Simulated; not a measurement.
CS2: saddle-point search

CS2, computed with r2SCAN50/def2-SV(P), RKS.

The atoms were displaced at random from an optimised geometry. Figures and captions count atoms from 1; the log counts them from 0 in places.

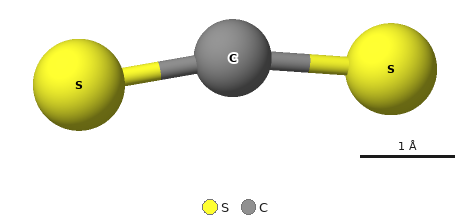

The input geometry (ball-and-stick view, seen at a tilt).

## Input
```yaml
crystal:
  periodic: [false, false, false]
  atoms:
    - symbol: S
      position_ang: [1.576073, -0.184800, 0.710104]
    - symbol: C
      position_ang: [0.051383, -0.003852, -0.093848]
    - symbol: S
      position_ang: [-1.580515, 0.088609, -0.492105]
basis:
  gaussian:
    orbitals: def2-SV_P_.json
hamiltonian:
  xc: {name: r2SCAN50}
saddle:
  max_steps: 30
  seed: 16
```

Launch command:
```bash
dft run molecule.yaml --threads 1 --pin off --max-ram 2610MiB --events-out events.jsonl --progress --plain --runs-dir runs
```

## What the program printed
```
Functional definition: r2SCAN50
  name "r2SCAN50"
  parameter a = 0.5
  parameter k0 = 0.174
  parameter k1 = 0.065
  parameter a1 = 4.9479
  exchange = (1 - a)*r2scan_x(k0 = k0, k1 = k1, a1 = a1) + a*exact_x
  correlation = r2scan_c
507 factors; integrals over basis functions are off by at most 2.7e-4 eV
mean field evaluation 1: about -22695.4072 eV, gradient 6.7e0 eV
mean field evaluation 2: about -22695.3688 eV, gradient 8.8e0 eV
mean field evaluation 4: about -22695.5825 eV, gradient 2.6e-1 eV
mean field evaluation 8: about -22695.6033 eV, gradient 9.0e-2 eV
mean field evaluation 16: about -22695.6033 eV, gradient 2.0e-5 eV
mean field -22695.60328783 eV, -834.0480371953 hartree, gradient 2.0e-5 eV, S^2 0.000000; 0 other end points of the search recorded, 0 dependent functions left out
the calculation of the forces begins
reference -22695.60329075 eV, -834.0480373026 hartree; 19, 19 occupied and 31, 31 virtual orbitals, 507 factors
saddle search: the rotation starts from a random direction (saddle.seed = 16)
these checks for a lower state are left out or cut short: stability, starts, cluster_reference, orbital_swaps, neighbouring_geometries, increment
507 factors; integrals over basis functions are off by at most 2.7e-4 eV
mean field -22695.52108547 eV, -834.0450163144 hartree, gradient 1.6e-6 eV, S^2 0.000000; 0 other end points of the search recorded, 0 dependent functions left out
[... from here on the field's lines of each further geometry are left out, up to the last ...]
saddle step   1: F+E_penalty+E_count = -22695.60328783 eV  max|allowed force component| = 5.911e0 eV/Å  curvature = +16.7160 eV/Å²  mode residual = 5.05e-2 eV/Å²  Δτ_max = 0.0000 Å  (7 rotations, 12 force calls, 230 SCF iters)  cluster: 3 rotations left out, max|force component along them| = 1.604e-7 eV/Å
saddle step   2: F+E_penalty+E_count = -22696.63513209 eV  max|allowed force component| = 2.622e0 eV/Å  curvature = +13.9350 eV/Å²  mode residual = 8.16e-1 eV/Å²  Δτ_max = 0.1149 Å  (1 rotations, 4 force calls, 84 SCF iters)  cluster: 3 rotations left out, max|force component along them| = 1.369e-7 eV/Å
saddle step   3: F+E_penalty+E_count = -22696.65579265 eV  max|allowed force component| = 2.202e0 eV/Å  curvature = +12.1984 eV/Å²  mode residual = 9.49e-1 eV/Å²  Δτ_max = 0.0473 Å  (1 rotations, 4 force calls, 87 SCF iters)  cluster: 3 rotations left out, max|force component along them| = 6.377e-8 eV/Å
saddle step   4: F+E_penalty+E_count = -22696.51601741 eV  max|allowed force component| = 2.454e0 eV/Å  curvature = +11.6588 eV/Å²  mode residual = 1.20e0 eV/Å²  Δτ_max = 0.0462 Å  (1 rotations, 4 force calls, 83 SCF iters)  cluster: 3 rotations left out, max|force component along them| = 8.815e-8 eV/Å
saddle step   5: F+E_penalty+E_count = -22696.31017059 eV  max|allowed force component| = 2.854e0 eV/Å  curvature = +11.7183 eV/Å²  mode residual = 1.20e0 eV/Å²  Δτ_max = 0.0474 Å  (1 rotations, 4 force calls, 86 SCF iters)  cluster: 3 rotations left out, max|force component along them| = 7.679e-11 eV/Å
saddle step   6: F+E_penalty+E_count = -22696.04933307 eV  max|allowed force component| = 3.242e0 eV/Å  curvature = +12.0221 eV/Å²  mode residual = 1.04e0 eV/Å²  Δτ_max = 0.0479 Å  (1 rotations, 4 force calls, 85 SCF iters)  cluster: 3 rotations left out, max|force component along them| = 1.584e-7 eV/Å
saddle step   7: F+E_penalty+E_count = -22695.73057853 eV  max|allowed force component| = 3.737e0 eV/Å  curvature = +12.7582 eV/Å²  mode residual = 7.60e-1 eV/Å²  Δτ_max = 0.0480 Å  (1 rotations, 4 force calls, 88 SCF iters)  cluster: 3 rotations left out, max|force component along them| = 1.223e-7 eV/Å
saddle step   8: F+E_penalty+E_count = -22695.34713998 eV  max|allowed force component| = 4.212e0 eV/Å  curvature = +13.7539 eV/Å²  mode residual = 4.69e-1 eV/Å²  Δτ_max = 0.0479 Å  (1 rotations, 4 force calls, 89 SCF iters)  cluster: 3 rotations left out, max|force component along them| = 2.671e-7 eV/Å
saddle step   9: F+E_penalty+E_count = -22694.88961413 eV  max|allowed force component| = 4.775e0 eV/Å  curvature = +15.0920 eV/Å²  mode residual = 2.18e-1 eV/Å²  Δτ_max = 0.0478 Å  (1 rotations, 4 force calls, 94 SCF iters)  cluster: 3 rotations left out, max|force component along them| = 1.954e-7 eV/Å
saddle step  10: F+E_penalty+E_count = -22694.34733446 eV  max|allowed force component| = 5.378e0 eV/Å  curvature = +16.7675 eV/Å²  mode residual = 6.87e-2 eV/Å²  Δτ_max = 0.0479 Å  (1 rotations, 4 force calls, 94 SCF iters)  cluster: 3 rotations left out, max|force component along them| = 3.741e-7 eV/Å
saddle step  11: F+E_penalty+E_count = -22693.70946716 eV  max|allowed force component| = 6.085e0 eV/Å  curvature = +18.7231 eV/Å²  mode residual = 7.08e-3 eV/Å²  Δτ_max = 0.0481 Å  (1 rotations, 4 force calls, 96 SCF iters)  cluster: 3 rotations left out, max|force component along them| = 5.551e-7 eV/Å
saddle step  12: F+E_penalty+E_count = -22692.96701971 eV  max|allowed force component| = 6.904e0 eV/Å  curvature = +20.8171 eV/Å²  mode residual = 2.99e-3 eV/Å²  Δτ_max = 0.0487 Å  (1 rotations, 4 force calls, 108 SCF iters)  cluster: 3 rotations left out, max|force component along them| = 2.111e-7 eV/Å
saddle step  13: F+E_penalty+E_count = -22692.11884918 eV  max|allowed force component| = 7.866e0 eV/Å  curvature = +22.4451 eV/Å²  mode residual = 1.40e-1 eV/Å²  Δτ_max = 0.0500 Å  (1 rotations, 4 force calls, 144 SCF iters)  cluster: 3 rotations left out, max|force component along them| = 1.572e-7 eV/Å
saddle step  14: F+E_penalty+E_count = -22692.15971624 eV  max|allowed force component| = 3.347e0 eV/Å  curvature = -2.6336 eV/Å²  mode residual = 2.74e1 eV/Å²  Δτ_max = 0.0527 Å  (1 rotations, 3 force calls, 166 SCF iters)  cluster: 3 rotations left out, max|force component along them| = 1.817e-7 eV/Å
saddle step  15: F+E_penalty+E_count = -22692.49727868 eV  max|allowed force component| = 8.931e0 eV/Å  curvature = +19.3320 eV/Å²  mode residual = 4.77e0 eV/Å²  Δτ_max = 0.0956 Å  (1 rotations, 3 force calls, 129 SCF iters)  cluster: 3 rotations left out, max|force component along them| = 4.765e-7 eV/Å
saddle step  16: F+E_penalty+E_count = -22691.82264261 eV  max|allowed force component| = 8.870e0 eV/Å  curvature = +14.5425 eV/Å²  mode residual = 1.76e1 eV/Å²  Δτ_max = 0.0551 Å  (1 rotations, 4 force calls, 153 SCF iters)  cluster: 3 rotations left out, max|force component along them| = 3.034e-7 eV/Å
saddle step  17: F+E_penalty+E_count = -22692.05363927 eV  max|allowed force component| = 3.409e0 eV/Å  curvature = -35.0501 eV/Å²  mode residual = 1.43e1 eV/Å²  Δτ_max = 0.0567 Å  (1 rotations, 3 force calls, 125 SCF iters)  cluster: 3 rotations left out, max|force component along them| = 7.531e-8 eV/Å
saddle step  18: F+E_penalty+E_count = -22691.97869883 eV  max|allowed force component| = 3.048e0 eV/Å  curvature = -88.5741 eV/Å²  mode residual = 5.23e0 eV/Å²  Δτ_max = 0.0436 Å  (1 rotations, 3 force calls, 125 SCF iters)  cluster: 3 rotations left out, max|force component along them| = 3.571e-7 eV/Å
saddle step  19: F+E_penalty+E_count = -22692.09227605 eV  max|allowed force component| = 7.929e-1 eV/Å  curvature = -111.5556 eV/Å²  mode residual = 2.61e0 eV/Å²  Δτ_max = 0.0356 Å  (1 rotations, 3 force calls, 123 SCF iters)  cluster: 3 rotations left out, max|force component along them| = 8.439e-8 eV/Å
saddle step  20: F+E_penalty+E_count = -22692.10594857 eV  max|allowed force component| = 5.908e-1 eV/Å  curvature = -75.1701 eV/Å²  mode residual = 9.33e-1 eV/Å²  Δτ_max = 0.0172 Å  (1 rotations, 3 force calls, 109 SCF iters)  cluster: 3 rotations left out, max|force component along them| = 3.243e-7 eV/Å
saddle step  21: F+E_penalty+E_count = -22692.10569103 eV  max|allowed force component| = 3.852e-1 eV/Å  curvature = -90.8866 eV/Å²  mode residual = 4.78e-1 eV/Å²  Δτ_max = 0.0046 Å  (1 rotations, 3 force calls, 112 SCF iters)  cluster: 3 rotations left out, max|force component along them| = 5.106e-7 eV/Å
saddle step  22: F+E_penalty+E_count = -22692.10995920 eV  max|allowed force component| = 2.119e-1 eV/Å  curvature = -121.6105 eV/Å²  mode residual = 3.39e-1 eV/Å²  Δτ_max = 0.0093 Å  (1 rotations, 3 force calls, 130 SCF iters)  cluster: 3 rotations left out, max|force component along them| = 2.503e-8 eV/Å
saddle step  23: F+E_penalty+E_count = -22692.11079521 eV  max|allowed force component| = 5.751e-2 eV/Å  curvature = -125.2220 eV/Å²  mode residual = 2.47e-2 eV/Å²  Δτ_max = 0.0048 Å  (1 rotations, 3 force calls, 109 SCF iters)  cluster: 3 rotations left out, max|force component along them| = 3.100e-7 eV/Å
saddle search: the force at step 24 is within saddle.f_tol, and the search now checks the order of the point unasked, as it does wherever a lone molecule whose rigid rotations it leaves out would converge (saddle.isolated_cluster): at most 100 rotations across the mode and 202 force calls, two more next to a line or behind a second negative curvature, two more where it reads a positive, two for each turn that reads one and six more at each negative that it reads, and up to 22 at one that stands (24 where saddle.amplitude is under 0.005 Å), over each length that the point is read over (saddle.order_check: false declines the check)
saddle search: the rotation starts from a random direction (saddle.seed = 16)
the calculation of the forces begins
reference -22692.11036469 eV, -833.9196746375 hartree; 19, 19 occupied and 31, 31 virtual orbitals, 509 factors
509 factors; integrals over basis functions are off by at most 4.0e-4 eV
mean field evaluation 960: about -22687.8080 eV, gradient 3.6e1 eV
mean field -22692.11080248 eV, -833.9196907259 hartree, gradient 2.8e-5 eV, S^2 0.000000; 3 other end points of the search recorded, 0 dependent functions left out
the calculation of the forces begins
reference -22692.11080537 eV, -833.9196908322 hartree; 19, 19 occupied and 31, 31 virtual orbitals, 509 factors
saddle step  24: F+E_penalty+E_count = -22692.11080248 eV  max|allowed force component| = 2.153e-2 eV/Å  curvature = -102.9126 eV/Å² (error put at 3.7740; -99.4606 at half of saddle.amplitude)  mode residual = 1.50e-1 eV/Å²  Δτ_max = 0.0011 Å  (1 rotations, 17 force calls, 532 SCF iters)  order check (unasked): positive, curvature across the mode = +35.3981 eV/Å²; +35.3438 less its residual, +35.3169 less it at half of saddle.amplitude; error put at 0.0270 (9 force calls)  cluster: 3 rotations left out, max|force component along them| = 2.948e-7 eV/Å
```

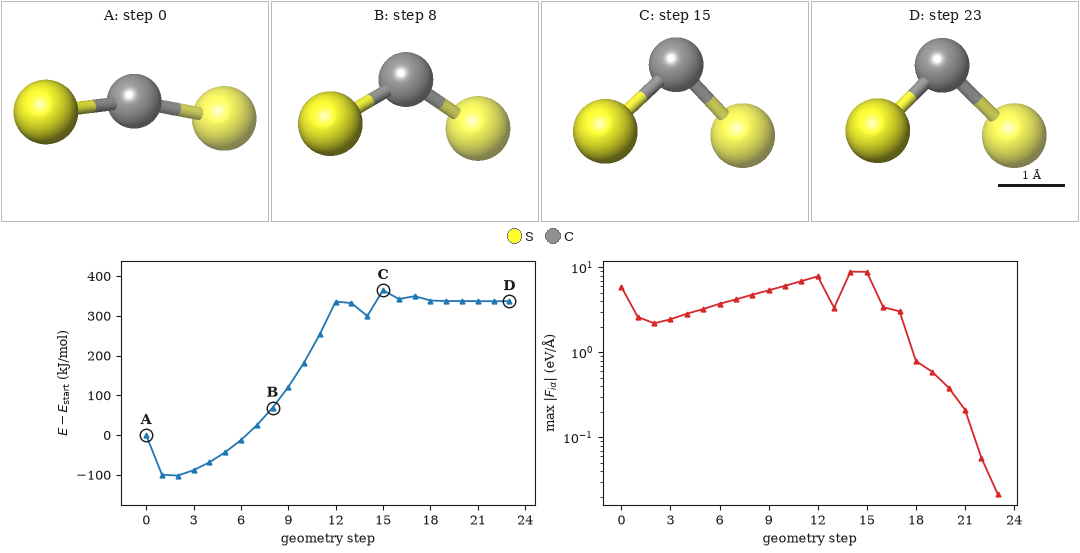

Frames of the saddle-point search (ball-and-stick view, seen at a tilt) above the curves, on which the letters mark them (the first geometry is step 0 here and step 1 in the log).

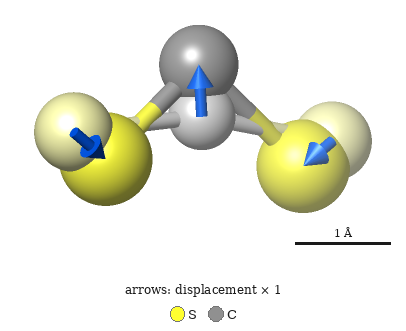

Start (faint) and end (solid) with the displacements as blue arrows, at true length (ball-and-stick view, seen at a tilt). The two geometries are laid on each other by the best rigid fit. The largest move after the best rigid fit is that of C2, 0.55 Å. Largest moves by element: C 0.55 Å, S 0.51 Å. Among the contacts that change: C2–S3 1.682 → 1.561 Å, S1–C2 1.733 → 1.757 Å. Among the angles that change: S1–C2–S3 165.7° → 102.7°. Over 23 geometry steps the energy rises by 337.0 kJ/mol. Largest force component: 5.9 eV/Å at the start, 0.022 eV/Å at the end. (Atoms are counted from 1 in the order of the input.)

```
WARN: saddle search: converged after 24 steps; from 15 of them it moved with no negative curvature along its mode to follow; the point found lies 0.549 Å from the start (the largest move of one atom). A search that has climbed so is the less sure of closing on the saddle that was meant: its order check read positive: it found no second negative curvature, which short of reading every direction across the mode is no proof (saddle.order_check, Limitations), and says nothing of whether the point is that saddle. Compare its geometry with the start
Total energy: -22692.11080537 eV, -833.9196908322 hartree
Atom 0 at     1.120218    -0.214478     0.852348 Å, force    -0.014564    -0.000608     0.002993 eV/Å
Atom 1 at     0.202343     0.108678    -0.609989 Å, force    -0.006964     0.002672    -0.012099 eV/Å
Atom 2 at    -1.275620     0.005757    -0.118207 Å, force     0.021528    -0.002063     0.009106 eV/Å
Dipole moment:    -0.527654     0.012349    -0.048635 e Å
```

## Trajectory as extended XYZ (Å, eV, eV/Å), 24 frames, from step=1 to step=24
```
3
Properties=species:S:1:pos:R:3:forces:R:3 step=1 energy=-22695.60329
S     1.5761   -0.1848    0.7101   -5.7632   0.7809  -3.4815
C     0.0514   -0.0039   -0.0938   -0.1483  -0.5365   2.4525
S    -1.5805    0.0886   -0.4921    5.9114  -0.2444   1.0291
3
Properties=species:S:1:pos:R:3:forces:R:3 step=2 energy=-22696.63513
S     1.4687   -0.1758    0.6704   -2.4633   0.4535  -2.0349
C     0.0631   -0.0040   -0.0932   -0.1584  -0.4502   2.0583
S    -1.4848    0.0797   -0.4530    2.6217  -0.0033  -0.0233
3
Properties=species:S:1:pos:R:3:forces:R:3 step=3 energy=-22696.65579
S     1.4216   -0.1765    0.6744   -0.7198   0.3297  -1.4952
C     0.0810    0.0042   -0.1309   -0.4534  -0.4807   2.2021
S    -1.4557    0.0723   -0.4193    1.1733   0.1510  -0.7069
3
Properties=species:S:1:pos:R:3:forces:R:3 step=4 energy=-22696.51602
S     1.3899   -0.1790    0.6863    0.2283   0.2864  -1.3115
C     0.0996    0.0132   -0.1723   -0.8108  -0.5347   2.4538
S    -1.4425    0.0658   -0.3899    0.5825   0.2482  -1.1423
3
Properties=species:S:1:pos:R:3:forces:R:3 step=5 energy=-22696.31017
S     1.3621   -0.1820    0.7005    0.8001   0.2883  -1.3285
C     0.1167    0.0226   -0.2154   -0.9669  -0.6219   2.8545
S    -1.4318    0.0594   -0.3609    0.1668   0.3336  -1.5259
3
Properties=species:S:1:pos:R:3:forces:R:3 step=6 energy=-22696.04933
S     1.3333   -0.1850    0.7145    1.3502   0.2920  -1.3532
C     0.1351    0.0320   -0.2586   -1.2820  -0.7058   3.2420
S    -1.4215    0.0530   -0.3317   -0.0682   0.4138  -1.8888
3
Properties=species:S:1:pos:R:3:forces:R:3 step=7 energy=-22695.73058
S     1.3036   -0.1879    0.7284    1.8151   0.3139  -1.4603
C     0.1520    0.0415   -0.3025   -1.4083  -0.8136   3.7366
S    -1.4087    0.0464   -0.3018   -0.4068   0.4997  -2.2762
3
Properties=species:S:1:pos:R:3:forces:R:3 step=8 energy=-22695.34714
S     1.2714   -0.1906    0.7411    2.3876   0.3246  -1.5178
C     0.1701    0.0509   -0.3458   -1.6907  -0.9168   4.2117
S    -1.3945    0.0396   -0.2712   -0.6969   0.5921  -2.6939
3
Properties=species:S:1:pos:R:3:forces:R:3 step=9 energy=-22694.88961
S     1.2376   -0.1932    0.7535    2.9741   0.3453  -1.6206
C     0.1871    0.0605   -0.3895   -1.8713  -1.0396   4.7754
S    -1.3777    0.0327   -0.2398   -1.1028   0.6943  -3.1548
3
Properties=species:S:1:pos:R:3:forces:R:3 step=10 energy=-22694.34733
S     1.2020   -0.1956    0.7650    3.6614   0.3616  -1.7054
C     0.2047    0.0699   -0.4330   -2.1428  -1.1706   5.3777
S    -1.3597    0.0256   -0.2078   -1.5186   0.8090  -3.6723
3
Properties=species:S:1:pos:R:3:forces:R:3 step=11 energy=-22693.70947
S     1.1656   -0.1980    0.7764    4.4029   0.3868  -1.8312
C     0.2221    0.0795   -0.4769   -2.4176  -1.3245   6.0845
S    -1.3408    0.0185   -0.1754   -1.9853   0.9377  -4.2533
3
Properties=species:S:1:pos:R:3:forces:R:3 step=12 energy=-22692.96702
S     1.1292   -0.2004    0.7881    5.2031   0.4209  -1.9988
C     0.2398    0.0891   -0.5212   -2.7464  -1.5028   6.9036
S    -1.3221    0.0113   -0.1428   -2.4567   1.0819  -4.9049
3
Properties=species:S:1:pos:R:3:forces:R:3 step=13 energy=-22692.11885
S     1.0948   -0.2032    0.8013    5.9918   0.4739  -2.2525
C     0.2579    0.0990   -0.5667   -3.1321  -1.7122   7.8657
S    -1.3057    0.0041   -0.1104   -2.8597   1.2383  -5.6132
3
Properties=species:S:1:pos:R:3:forces:R:3 step=14 energy=-22692.15972
S     1.0664   -0.2068    0.8183   -2.8410  -0.1791   0.8595
C     0.2766    0.1095   -0.6149    1.2743   0.7287  -3.3468
S    -1.2960   -0.0027   -0.0792    1.5667  -0.5497   2.4873
3
Properties=species:S:1:pos:R:3:forces:R:3 step=15 energy=-22692.49728
S     1.1610   -0.2101    0.8316    3.0619   0.8587  -3.9667
C     0.2510    0.1002   -0.5722   -3.3270  -1.9450   8.9315
S    -1.3650    0.0098   -0.1352    0.2651   1.0863  -4.9648
3
Properties=species:S:1:pos:R:3:forces:R:3 step=16 energy=-22691.82264
S     1.1064   -0.2082    0.8239    5.0384   0.6710  -3.1384
C     0.2657    0.1056   -0.5968   -3.6661  -1.9304   8.8701
S    -1.3252    0.0026   -0.1029   -1.3723   1.2595  -5.7317
3
Properties=species:S:1:pos:R:3:forces:R:3 step=17 energy=-22692.05364
S     1.1050   -0.2159    0.8591   -3.0837   0.1045  -0.4319
C     0.2681    0.1177   -0.6521   -0.3249   0.2304  -1.0473
S    -1.3261   -0.0018   -0.0828    3.4085  -0.3349   1.4792
3
Properties=species:S:1:pos:R:3:forces:R:3 step=18 energy=-22691.97870
S     1.1400   -0.2176    0.8662   -1.3154   0.0938  -0.4092
C     0.2313    0.1128   -0.6292   -1.7323  -0.0810   0.3953
S    -1.3244    0.0047   -0.1129    3.0477  -0.0129   0.0139
3
Properties=species:S:1:pos:R:3:forces:R:3 step=19 energy=-22692.09228
S     1.1387   -0.2180    0.8680   -0.4079   0.1280  -0.5788
C     0.1983    0.1113   -0.6219   -0.3565  -0.1725   0.7929
S    -1.2900    0.0066   -0.1220    0.7644   0.0444  -0.2141
3
Properties=species:S:1:pos:R:3:forces:R:3 step=20 energy=-22692.10595
S     1.1261   -0.2173    0.8653   -0.5908   0.0693  -0.3079
C     0.1945    0.1119   -0.6245    0.5462   0.0159  -0.0808
S    -1.2737    0.0054   -0.1166    0.0446  -0.0853   0.3887
3
Properties=species:S:1:pos:R:3:forces:R:3 step=21 energy=-22692.10569
S     1.1275   -0.2168    0.8629   -0.3852   0.0677  -0.3035
C     0.1952    0.1109   -0.6200    0.3567  -0.0268   0.1173
S    -1.2758    0.0059   -0.1188    0.0285  -0.0409   0.1862
3
Properties=species:S:1:pos:R:3:forces:R:3 step=22 energy=-22692.10996
S     1.1246   -0.2153    0.8561   -0.0757   0.0344  -0.1561
C     0.2003    0.1092   -0.6124   -0.0245  -0.0463   0.2119
S    -1.2780    0.0060   -0.1195    0.1002   0.0119  -0.0558
3
Properties=species:S:1:pos:R:3:forces:R:3 step=23 energy=-22692.11080
S     1.1212   -0.2146    0.8529    0.0076   0.0072  -0.0329
C     0.2016    0.1087   -0.6100    0.0027  -0.0126   0.0575
S    -1.2758    0.0059   -0.1187   -0.0103   0.0054  -0.0246
3
Properties=species:S:1:pos:R:3:forces:R:3 step=24 energy=-22692.11080
S     1.1202   -0.2145    0.8523   -0.0146  -0.0006   0.0030
C     0.2023    0.1087   -0.6100   -0.0070   0.0027  -0.0121
S    -1.2756    0.0058   -0.1182    0.0215  -0.0021   0.0091
```

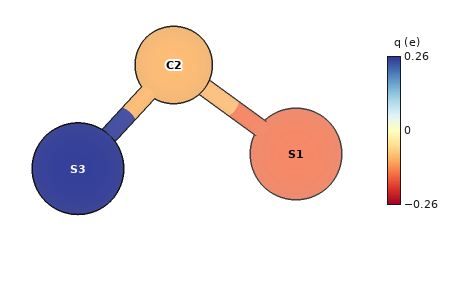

Mulliken charges, as the colour of each atom (ball-and-stick view, seen at a tilt; atoms are numbered from 1 in the order of the input). By element: S −0.16 to +0.25 and C −0.09 e.

## Results in brief

| quantity | value |
| --- | --- |
| outcome | converged |
| total energy | −833.919691 hartree |
| basis functions | 50 |
| largest force | 0.023 eV/Å |
| dipole moment | 2.55 D |
| hardware | 1 thread of Arm Neoverse N1, 24 GiB of memory available, shared host |
| wall time | 4.5 min |
| peak memory | 0.11 GiB |
